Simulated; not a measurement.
Single-point calculation of Ag2PtN2

- system: Ag2PtN2 (5 atoms in the cell)
- method: DFT, r2SCAN+rVV10, plane waves, PAW, no spin polarisation

The structure was built on a prototype by a generator; it need not be a known phase. The geometry comes from this level: r2scan-rvv10.

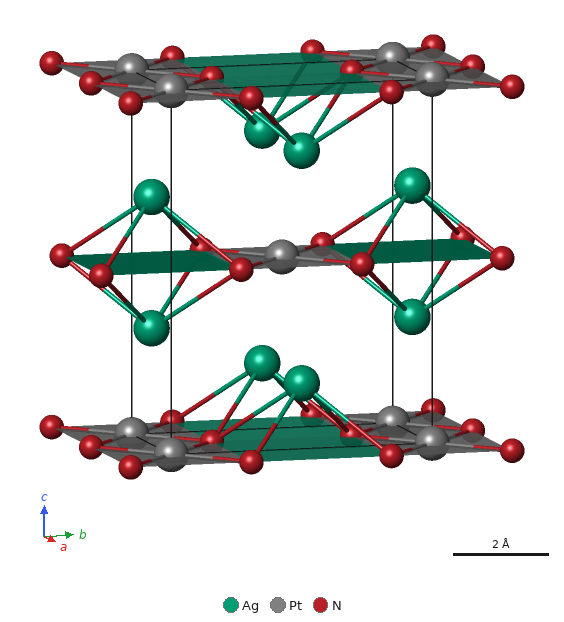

*The structure as given in the input (polyhedral view of the cell 2 times as large as that of the calculation, set on its symmetry axes, seen slightly off an axis; polyhedra are completed across the faces of the cell). An atom can appear more than once, as a periodic image.*

The input
```yaml
crystal:
  lattice:
    - [-1.4922630729, 2.8839612607, 3.9059575624]
    - [1.4922630729, -2.8839612607, 3.9059575624]
    - [1.4922630729, 2.8839612607, -3.9059575624]
  atoms:
    - { symbol: Ag, position: [0.319610197, 0.819610197, 0.5] }
    - { symbol: Ag, position: [0.680389803, 0.180389803, 0.5] }
    - { symbol: Pt, position: [0.0, 0.0, 0.0] }
    - { symbol: "N", position: [0.2314120584, 0.5, 0.7314120584] }
    - { symbol: "N", position: [0.7685879416, 0.5, 0.2685879416] }
kpoints:
  mp_grid: { grid: [10, 10, 10] }
  band_path:
    path:
      - [0.0, 0.0, 0.0]
      - [0.5, 0.5, -0.5]
      - [0.2864901587, 0.7135098413, -0.2864901587]
      - [-0.2864901587, 0.2864901587, 0.2864901587]
      - [0.3862899438, -0.3862899438, 0.3862899438]
      - [0.6137100562, 0.3862899438, -0.3862899438]
      - [0.0, 0.5, 0.0]
      - [0.25, 0.25, 0.25]
      - [0.5, 0.0, 0.0]
    npoints: 1
hamiltonian:
  xc: r2scan
  dispersion: rvv10
scf:
  occupations: { method: fermi_dirac, width: 0.03 }
  n_extra_bands: 5
output:
  forces: true
  stress: true
  eigenvalues: true
  write_density: true
  write_potential: true
  elf: true
  volumetric_format: npy
```

Machine: 2 threads of Arm Neoverse V1, 24 GiB of memory available, shared host.

Run as:
```bash
dft run input.yaml --threads 2 --pin off --max-ram 2211MiB --backend cpu --events-out ev --progress --plain --runs-dir out
```

Log
```
scf.n_extra_bands = 5 over 33 filled bands (N_el = 66.0): the run solves 38 bands
Engine: dft, aarch64-unknown-linux-gnu
Pseudopotentials: kind: paw
Pseudopotential: Ag, paw, valence charge 19, recommended cutoff 500 eV (meta_gga), Ag.paw
Pseudopotential: Pt, paw, valence charge 18, recommended cutoff 500 eV (meta_gga), Pt.paw
Pseudopotential: N, paw, valence charge 5, recommended cutoff 500 eV (meta_gga), N.paw
Functional definition: r2SCAN+rVV10
  parameter k0 = 0.174
  parameter k1 = 0.065
  parameter a1 = 4.9479
  exchange = r2scan_x(k0 = k0, k1 = k1, a1 = a1)
  correlation = r2scan_c + rvv10(11.95, 0.0093)
Crystal: 5 atoms, lattice volume = 67.239 Å³
Basis set: ecut = 500 eV, 1693 PW (Γ), exchange–correlation on 180×180×180 points (64 copies of the dense FFT grid, shifted against one another)
Bands: 38, of which v1, the nominal top of the filled ones, is band 33 counted from 1 (32 counted from 0)
Symmetry: 8 space group operations
Space group: Immm (ITA 71), of the structure as read, at distance tolerance 4.1e-5 Å
k-points: 171 of 1000
Non-local potential: Ag, projectors of the file, l = 0: 3, l = 1: 2, l = 2: 2, l = 3: 1
Non-local potential: Pt, projectors of the file, l = 0: 3, l = 1: 2, l = 2: 2, l = 3: 1
Non-local potential: N, projectors of the file, l = 0: 2, l = 1: 2, l = 2: 1
PAW form: soft (Blöchl's): semilocal exchange-correlation on the pseudo side does not see the compensation charge
rVV10 density: all electrons in the spheres
PAW frozen core: Ag, regenerated for the run's functional (the file was generated under x = pbe(κ = 0.804, μ = 0.2195149727645171), c = pbe(β = 0.06672455060314922))
PAW frozen core: Pt, regenerated for the run's functional (the file was generated under x = pbe(κ = 0.804, μ = 0.2195149727645171), c = pbe(β = 0.06672455060314922))
PAW frozen core: N, regenerated for the run's functional (the file was generated under x = pbe(κ = 0.804, μ = 0.2195149727645171), c = pbe(β = 0.06672455060314922))
PAW one-centre angular grid: Ag, 590 points (default); XC on 160 Gauss nodes
PAW one-centre angular grid: Pt, 590 points (default); XC on 160 Gauss nodes
PAW one-centre angular grid: N, 302 points (default); XC on 160 Gauss nodes
Initial density: superposition of atomic densities (neutral atoms: chi_scale 0, normalization atom), corrected by the library's trained network
Initial wavefunctions: pseudopotential atomic-orbital guess
Functional: x = r2scan, c = r2scan + rvv10(b = 11.95, C = 0.0093); τ floored in thin density (d = 2e-4 eV/Å³)
SCF iter   1: F=—  HF=-28502.576813 eV  |F-HF|=—  |Δ(HF+E_count)|=         —  Δρ=1.50e-2  dr2=9.83e-2  dr2_τ=1.53e-1  ethr=1.77e-3  ⟨swp⟩=6.0  Hψ=22188  notcnv=0
preconditioner: auto → Kerker (q_TF=auto, 2.720 Å⁻¹)  [metal: Δε(μ)=0.008 eV  Ē_g=8.729 eV  σ=0.030 eV  W_gap=0.07  n_scr=24 (ndim 8)  ℏωp=29.3 eV  f_vac=0.000  D(μ)=2.61/eV (n_scr^D=20)]
SCF iter   2: F=—  HF=-28502.607724 eV  |F-HF|=—  |Δ(HF+E_count)|=   3.09e-2  Δρ=8.51e-3  dr2=3.03e-2  dr2_τ=3.08e-3  ethr=1.49e-4  ⟨swp⟩=2.2  Hψ=12231  notcnv=0  defer=13
SCF iter   3: F=—  HF=-28502.605147 eV  |F-HF|=—  |Δ(HF+E_count)|=   2.58e-3  Δρ=3.01e-3  dr2=6.38e-3  dr2_τ=1.36e-3  ethr=4.59e-5  ⟨swp⟩=2.4  Hψ=10577  notcnv=0  defer=13
SCF iter   4: F=—  HF=-28502.604541 eV  |F-HF|=—  |Δ(HF+E_count)|=   6.06e-4  Δρ=1.08e-3  dr2=5.82e-4  dr2_τ=3.60e-5  ethr=9.66e-6  ⟨swp⟩=2.5  Hψ=9954  notcnv=0  defer=13
SCF iter   5: F=—  HF=-28502.604581 eV  |F-HF|=—  |Δ(HF+E_count)|=   3.93e-5  Δρ=3.29e-4  dr2=1.24e-4  dr2_τ=6.66e-6  ethr=8.82e-7  ⟨swp⟩=2.7  Hψ=11673  notcnv=0  defer=13
SCF iter   6: F=—  HF=-28502.604572 eV  |F-HF|=—  |Δ(HF+E_count)|=   9.09e-6  Δρ=1.38e-4  dr2=1.28e-5  dr2_τ=1.28e-6  ethr=1.88e-7  ⟨swp⟩=2.0  Hψ=8639  notcnv=0  defer=13
SCF iter   7: F=—  HF=-28502.604573 eV  |F-HF|=—  |Δ(HF+E_count)|=   1.37e-6  Δρ=4.35e-5  dr2=1.37e-6  dr2_τ=1.16e-7  ethr=1.94e-8  ⟨swp⟩=2.5  Hψ=10813  notcnv=0  defer=13
SCF iter   8: F=—  HF=-28502.604573 eV  |F-HF|=—  |Δ(HF+E_count)|=   3.84e-7  Δρ=1.00e-5  dr2=1.11e-7  dr2_τ=5.11e-9  ethr=2.08e-9  ⟨swp⟩=2.0  Hψ=9649  notcnv=0  defer=13
SCF iter   9: F=-28502.604573 eV  HF=-28502.604573 eV  |F-HF|=1.97e-9  |Δ(HF+E_count)|=   5.81e-9  Δρ=2.88e-6  dr2=6.43e-9  dr2_τ=5.22e-10  ethr=1.52e-10  ⟨swp⟩=7.6  Hψ=37793  notcnv=0
SCF 1 converged in 9 iterations: F = -28502.604573 eV  dr2 = 6.43e-9
  greatest PAW one-centre occupation: 1.002 electrons in one spin orbital (limit 2), on the Ag atom at site 1 (counted from 0), in its partial waves of l = 1
NSCF: frozen V_eff on 9 k-points
SCF converged after 9 iterations
Free energy (F): -28502.604573 eV
Harris-Foulkes:  -28502.604573 eV  (|F-HF|=1.97e-9)
Internal energy: -28502.596526 eV  (E = F + TS)
E sigma→0 (E₀):  -28502.600550 eV
Entropy (-TS):   -0.008047 eV (-1.609 meV/atom)
Fermi energy:    15.314726 eV
--- Per-component energies (eV) ---
  E_band       = -782.179885
  E_kinetic    = 1946.451358
  E_local      = -6859.093174  (includes V_loc(G=0)·N_el)
  E_nonlocal   = 459.374592
  E_hartree    = 2910.470373
  E_xc         = -714.874672
  E_vxc        = -1024.025552  (∫ρ·V_xc dr)
  E_paw        = -17583.765532  (= ΣΔE_a)
  E_vpaw       = -1194.241961  (= ΣTr[D̂ρ^β])
  E_aug_tail   = 0.000276  (compensation charges beyond the density's cutoff)
  E_vtau       = 68.413056  (kinetic-family band-sum trace: ∫τ·v_τ [+ j·A + Jᵃ·Aᵃ] dr)
  E_ewald      = -8659.850501
  E_core_change = -1.309245  (= ΣΔE_core)
  E_smearing   = -0.008047  (= −TS)
  E_closure    = -0.000000  (closes the sum)
  Σ components = -28502.604573   (vs F -28502.604573, Δ=0.00e0)
--- Forces (eV/Å), atoms counted from 1 ---
  atom   1  Ag     0.00000000     0.00000000    -0.00594753
  atom   2  Ag     0.00000000     0.00000000     0.00594753
  atom   3  Pt     0.00000000     0.00000000     0.00000000
  atom   4  N      0.00000000     0.04123715     0.00000000
  atom   5  N      0.00000000    -0.04123715     0.00000000
  max |Σ_I F_I| component: 1.73e-18 eV/Å
--- Stress (GPa, compression-positive) ---
       -0.105308       0.000000       0.000000
        0.000000       0.106385       0.000000
        0.000000       0.000000      -0.106297
  P = ⅓ Tr σ = -0.0351 GPa (-0.351 kbar)
--- Band table (eV; the first three rows and the last of 171) ---
  k-point 0: bands = ["-86.1791", "-78.3896", "-78.3847", "-41.0857", "-41.0290", "-41.0229", "-41.0228", "-41.0206", "-41.0146", "-39.8357", "-39.8106", "-39.5985", "-1.4547", "0.7802", "7.4077", "8.3684", "9.3389", "10.1136", "10.1921", "10.6699", "10.7386", "11.0822", "11.2605", "11.4559", "11.4976", "11.8351", "11.9302", "12.2320", "13.0515", "13.6993", "13.9339", "14.3589", "14.5559", "15.5358", "16.4819", "17.3815", "20.3582", "22.6434"]
  k-point 1: bands = ["-86.1787", "-78.3892", "-78.3843", "-41.0853", "-41.0287", "-41.0285", "-41.0262", "-41.0216", "-41.0147", "-39.8339", "-39.8240", "-39.5977", "-1.2885", "0.6595", "7.6584", "8.4302", "9.3517", "10.1076", "10.1621", "10.6013", "10.7141", "10.7463", "11.4801", "11.4854", "11.5100", "11.8629", "11.9692", "12.1838", "12.8977", "13.4724", "14.0889", "14.1981", "14.7744", "15.4399", "17.0188", "17.6923", "19.9601", "22.7635"]
  k-point 2: bands = ["-86.1776", "-78.3882", "-78.3835", "-41.0842", "-41.0440", "-41.0410", "-41.0269", "-41.0184", "-41.0150", "-39.8586", "-39.8291", "-39.5954", "-0.8291", "0.3721", "8.2745", "8.6510", "9.4472", "9.6506", "9.8774", "10.2842", "10.7782", "11.0377", "11.0966", "11.5160", "11.7404", "11.9163", "12.0699", "12.1610", "12.7454", "13.0355", "14.2760", "14.7636", "15.0652", "15.1524", "17.5838", "18.2974", "19.3475", "23.3277"]
  k-point 170: bands = ["-86.1791", "-78.3889", "-78.3854", "-41.0853", "-41.0291", "-41.0287", "-41.0255", "-41.0180", "-41.0092", "-39.8352", "-39.8105", "-39.5991", "-1.2797", "0.7875", "7.2282", "8.4645", "9.1014", "9.3771", "9.8922", "10.5799", "10.8294", "10.9240", "11.4008", "11.5402", "11.8225", "11.9496", "12.1415", "12.1870", "12.6793", "13.1566", "13.8188", "13.9982", "14.6643", "16.1644", "18.5468", "19.4210", "19.7712", "20.3549"]
```

File bands.tsv
```
# k_distance	band_0	band_1	band_2	band_3	band_4	band_5	band_6	band_7	band_8	band_9	band_10	band_11	band_12	band_13	band_14	band_15	band_16	band_17	band_18	band_19	band_20	band_21	band_22	band_23	band_24	band_25	band_26	band_27	band_28	band_29	band_30	band_31	band_32	band_33	band_34	band_35	band_36	band_37
# fermi_ev = 15.314726
# lock_threshold_ev = 1e-6
# [0, 0, 0] at k_distance = 0.000000
# [0.5, 0.5, -0.5] at k_distance = 0.804308
# [0.2864901587, 0.7135098413, -0.2864901587] at k_distance = 1.703293
# [-0.2864901587, 0.2864901587, 0.2864901587] at k_distance = 2.564301
# [0.3862899438, -0.3862899438, 0.3862899438] at k_distance = 4.035141
# [0.6137100562, 0.3862899438, -0.3862899438] at k_distance = 5.034931
# [0, 0.5, 0] at k_distance = 6.188675
# [0.25, 0.25, 0.25] at k_distance = 6.733341
# [0.5, 0, 0] at k_distance = 7.785968
# levels_relative_to = fermi_ev
# free_energy_ev = -28502.604573
# largest_residual_norms_ev = 6.959e-4 6.752e-4 6.809e-4 4.672e-4 4.971e-4 4.869e-4 5.914e-4 4.432e-4 5.217e-4 8.106e-4 7.114e-4 6.915e-4 3.291e-4 7.999e-4 5.761e-4 4.257e-4 7.127e-4 9.269e-4 6.800e-4 6.920e-4 5.732e-4 7.691e-4 9.534e-4 8.455e-4 7.220e-4 6.015e-4 6.197e-4 5.912e-4 5.632e-4 9.604e-4 1.559e-3 1.483e-3 1.218e-3 1.447e-3 1.202e-3 9.492e-4 5.501e-4 1.579e-3
0.000000	-101.493873	-93.704333	-93.699377	-56.400455	-56.343688	-56.337581	-56.337548	-56.335291	-56.329309	-55.150424	-55.125356	-54.913268	-16.769425	-14.534563	-7.907051	-6.946371	-5.975841	-5.201169	-5.122666	-4.644804	-4.576121	-4.232511	-4.054208	-3.858787	-3.817096	-3.479608	-3.384567	-3.082768	-2.263245	-1.615388	-1.380846	-0.955822	-0.758826	0.221056	1.167206	2.066796	5.043470	7.328705
0.804308	-101.493871	-93.703599	-93.700129	-56.399980	-56.343823	-56.343459	-56.340264	-56.332706	-56.323917	-55.149956	-55.125268	-54.913874	-16.594437	-14.527255	-8.086511	-6.850272	-6.213338	-5.937611	-5.422531	-4.734850	-4.485346	-4.390684	-3.913934	-3.774497	-3.492271	-3.365114	-3.173216	-3.127758	-2.635463	-2.158101	-1.495947	-1.316576	-0.650445	0.849720	3.232122	4.106251	4.456463	5.040150
1.703293	-101.489530	-93.700446	-93.696431	-56.397599	-56.394214	-56.390545	-56.337215	-56.333076	-56.324492	-55.256222	-55.132143	-54.904710	-15.428635	-14.897834	-7.475467	-6.658023	-5.911488	-5.689203	-5.019316	-4.939045	-4.781432	-4.233706	-4.153443	-3.551138	-3.549936	-2.827229	-2.810005	-2.615977	-2.437562	-2.287215	-2.241330	-0.607299	-0.387215	-0.269628	4.088273	4.726844	4.892825	5.948210
2.564301	-101.489530	-93.700446	-93.696431	-56.397599	-56.394214	-56.390545	-56.337215	-56.333076	-56.324492	-55.256222	-55.132143	-54.904710	-15.428635	-14.897834	-7.475467	-6.658023	-5.911488	-5.689203	-5.019316	-4.939045	-4.781432	-4.233706	-4.153443	-3.551138	-3.549936	-2.827229	-2.810005	-2.615977	-2.437562	-2.287215	-2.241330	-0.607299	-0.387215	-0.269628	4.088273	4.726844	4.892825	5.948210
4.035141	-101.493873	-93.703687	-93.700042	-56.400132	-56.344047	-56.341547	-56.339930	-56.333025	-56.325375	-55.150125	-55.125284	-54.913772	-16.553618	-14.656122	-7.816598	-6.861905	-6.469014	-5.490014	-5.427760	-4.764474	-4.452329	-4.268448	-3.932667	-3.684451	-3.417375	-3.391756	-3.347096	-3.162619	-2.691181	-2.168948	-2.098320	-1.266406	-0.668003	0.712102	3.257349	3.711458	4.919180	5.324152
5.034931	-101.493873	-93.703687	-93.700042	-56.400132	-56.344047	-56.341547	-56.339930	-56.333025	-56.325375	-55.150125	-55.125284	-54.913772	-16.553618	-14.656122	-7.816598	-6.861905	-6.469014	-5.490014	-5.427760	-4.764474	-4.452329	-4.268448	-3.932667	-3.684451	-3.417375	-3.391756	-3.347096	-3.162619	-2.691181	-2.168948	-2.098320	-1.266406	-0.668003	0.712102	3.257349	3.711458	4.919180	5.324152
6.188675	-101.489292	-93.700346	-93.696156	-56.399390	-56.395577	-56.392116	-56.338154	-56.331198	-56.325786	-55.263226	-55.131203	-54.904175	-15.473432	-14.798709	-7.732835	-6.693141	-5.600351	-5.357206	-5.222338	-5.191201	-4.975543	-3.915887	-3.878947	-3.775990	-3.318154	-2.926054	-2.827385	-2.340671	-2.228539	-2.207846	-2.144665	-1.339046	-0.438205	0.445964	2.776633	4.843644	4.973147	6.915430
6.733341	-101.489290	-93.700341	-93.696154	-56.399578	-56.394811	-56.393208	-56.338184	-56.330669	-56.325609	-55.263233	-55.131417	-54.904100	-15.589117	-14.647773	-7.558433	-7.001918	-6.034067	-5.112743	-5.062181	-5.029153	-4.516027	-3.939314	-3.867241	-3.421967	-3.332774	-3.290587	-3.032801	-2.768109	-2.636334	-2.402483	-1.787664	-1.616512	-0.478206	1.218564	3.008307	4.958346	5.009772	5.629639
7.785968	-101.493871	-93.703975	-93.699750	-56.402394	-56.342930	-56.338721	-56.334821	-56.334183	-56.330717	-55.150433	-55.125319	-54.913610	-16.532756	-14.825886	-7.347473	-6.895553	-6.534970	-5.331431	-5.163896	-4.961787	-4.129620	-4.071617	-4.011458	-3.791884	-3.504631	-3.245727	-3.153574	-3.143150	-2.702556	-2.701511	-2.412586	-1.184636	-0.949728	0.326950	2.573663	3.972133	4.791177	7.103931
```

File rho_z.tsv
```
# z_ang	rho[e/angstrom^3]
# format = dft-planar-average/11
# lattice	-1.492263073	2.883961261	3.905957562
# lattice	1.492263073	-2.883961261	3.905957562
# lattice	1.492263073	2.883961261	-3.905957562
# sites	5
# site	47	1.492263073	0.000000000	2.496767732
# site	47	0.000000000	2.883961261	1.409189830
# site	78	0.000000000	0.000000000	0.000000000
# site	7	1.492263073	1.334766823	0.000000000
# site	7	0.000000000	1.549194437	3.905957562
0.000000	7.763770e-1
0.112876	7.744838e-1
0.225752	7.687965e-1
0.338629	7.592939e-1
0.451505	7.460211e-1
0.564381	7.293736e-1
0.677257	7.105775e-1
0.790133	6.921412e-1
0.903009	6.779696e-1
1.015886	6.729778e-1
1.128762	6.823091e-1
1.241638	7.104149e-1
1.354514	7.602150e-1
1.467390	8.324498e-1
1.580266	9.253193e-1
1.693143	1.034531e0
1.806019	1.153818e0
1.918895	1.275778e0
2.031771	1.392719e0
2.144647	1.497260e0
2.257523	1.582689e0
2.370400	1.643278e0
2.483276	1.674738e0
2.596152	1.674738e0
2.709028	1.643278e0
2.821904	1.582689e0
2.934780	1.497260e0
3.047657	1.392719e0
3.160533	1.275778e0
3.273409	1.153818e0
3.386285	1.034531e0
3.499161	9.253193e-1
3.612038	8.324498e-1
3.724914	7.602150e-1
3.837790	7.104149e-1
3.950666	6.823091e-1
4.063542	6.729778e-1
4.176418	6.779696e-1
4.289295	6.921412e-1
4.402171	7.105775e-1
4.515047	7.293736e-1
4.627923	7.460211e-1
4.740799	7.592939e-1
4.853675	7.687965e-1
4.966552	7.744838e-1
```

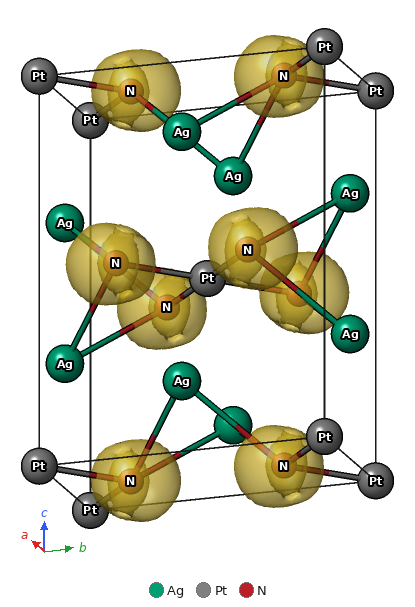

*Isosurface of the electron localisation function at 0.7 (yellow), seen at an oblique angle. Core shells and regions of very low density are left out. Sticks mark near contacts. The outline is the cell set on symmetry axes.*

Profiles from the grid: Pt–N (2.00 Å): the ELF is about 0.25 at the midpoint. Ag–N (2.57 Å): the ELF peaks at about 0.85 in the valence shell of N, 0.7 Å from its nucleus, and drops to about 0.10 between the two atoms (a largely ionic contact). In a PAW calculation such maps are meaningful between the atoms, not at the nuclei.

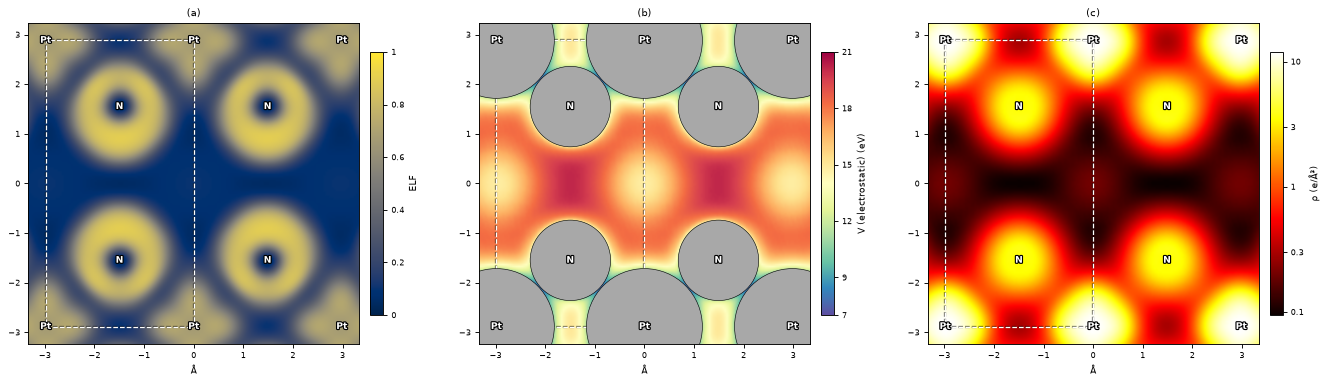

*(a) electron localisation function; (b) electrostatic potential energy of an electron; (c) valence pseudo-density on the (001) plane of the conventional cell. Grey discs, where drawn, cover atomic cores.*

The section cuts through Pt and N sites. Pt–N (2.00 Å): ρ is about 1 e/Å³ halfway; the ELF is about 0.25 at the midpoint. Away from the nuclei the density in this plane falls to 0.09 e/Å³ at its lowest. The strong features right at Pt lie inside the PAW spheres (semicore, d or f shells) and say nothing about bonding. Outside the cores the potential energy rises away from the atoms and is highest about 1.4 Å from the nearest atoms; outside the discs it spans about 12 eV, and its zero is arbitrary.

Summary

- outcome: converged
- space group (tolerance 0.01 Å): Immm (71)
- electrons treated: 66
- free energy: −28502.6046 eV
- Fermi energy: 15.315 eV
- band gap: none (metallic)
- pressure: −0.04 GPa
- largest force (length of the vector): 0.041 eV/Å
- wall time: 46 s (CPU time 92 s)
- peak memory: 1.1 GiB

Remarks

Spin–orbit coupling is left out, which matters for Pt.
